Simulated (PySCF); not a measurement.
Core-level calculation of Ge₂H₅BrO

The run: core-level calculation of Ge₂H₅BrO, SMILES [GeH3][O][GeH2][Br]. Method and program: delta-SCF UKS PBE, pcX-2 on the ionised atom, pcseg-1 elsewhere, spin-free X2C (PySCF 2.14.0).

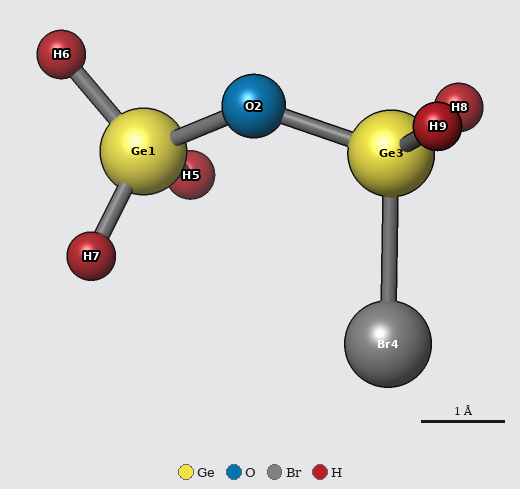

**Figure 1.** The input geometry (ball-and-stick view, seen at a tilt; atoms are numbered from 1 in the order of the input). Sticks mark near contacts.

## Input
```
{"job": {"kind": "xps", "xc": "PBE"}, "charge": 0, "multiplicity": 1}
Ge    -1.301930    -0.559898    -0.548234
O     -0.089757    -0.205303     0.721753
Ge     1.642906     0.028278     0.551152
Br     2.411122    -1.511594    -0.998997
H     -0.948854     0.246941    -1.813068
H     -2.641640    -0.106671     0.048237
H     -1.290944    -2.069253    -0.836945
H      1.954346     1.417920    -0.025267
H      2.294893    -0.274981     1.902751
```

The first line tells a small driver script what to run in PySCF; the rest is the geometry in Å.

Run on 1 CPU thread, shared host.

Launched with:
```bash
OMP_NUM_THREADS=1 python <driver script> task.json out
```

## Output
```
ground state, core basis on atom 1 (O), 151 functions
  cycle   1  E = -6863.74308847  |g| = 1.00e+00
  cycle   2  E = -6861.73430999  |g| = 2.99e+00
  cycle   3  E = -6863.88779647  |g| = 3.57e-01
  cycle   4  E = -6863.91363906  |g| = 2.24e-01
  cycle   5  E = -6863.93000414  |g| = 4.86e-02
  cycle   6  E = -6863.93075759  |g| = 1.37e-02
  cycle   7  E = -6863.93081462  |g| = 2.20e-03
  cycle   8  E = -6863.93081534  |g| = 6.05e-04
  cycle   9  E = -6863.93081183  |g| = 1.53e-04
  E(ground) = -6863.94328642 Eh
hole in O 1s of atom 1
  cycle   1  E = -6843.36530445  |g| = 2.27e+00
  cycle   2  E = -6841.96871013  |g| = 2.69e+00
  cycle   3  E = -6844.01399880  |g| = 6.11e-01
  cycle   4  E = -6844.01270140  |g| = 5.47e-01
  cycle   5  E = -6844.21704804  |g| = 1.16e-01
  cycle   6  E = -6844.22385241  |g| = 2.92e-02
  cycle   7  E = -6844.22436089  |g| = 5.27e-03
  cycle   8  E = -6844.22438092  |g| = 1.05e-03
  cycle   9  E = -6844.22437931  |g| = 1.11e-04
  E(ion) = -6844.23693335 Eh   <S^2> = 0.7577   hole on atom = 1.000   binding energy = 536.237 eV
```

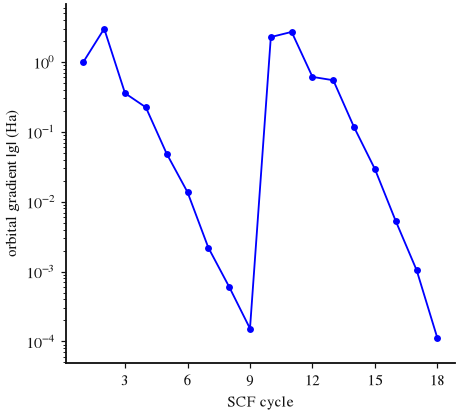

**Figure 2.** Convergence of the self-consistent field: orbital gradient |g| against the SCF cycle. All cycles printed in the log are drawn one after another.

## Key numbers

| quantity | value |
| --- | --- |
| outcome | converged |
| wall time | 4.9 s |
| peak memory | 0.35 GiB |

Hardware used: one thread of Arm Neoverse V1. The machine was shared with other jobs.
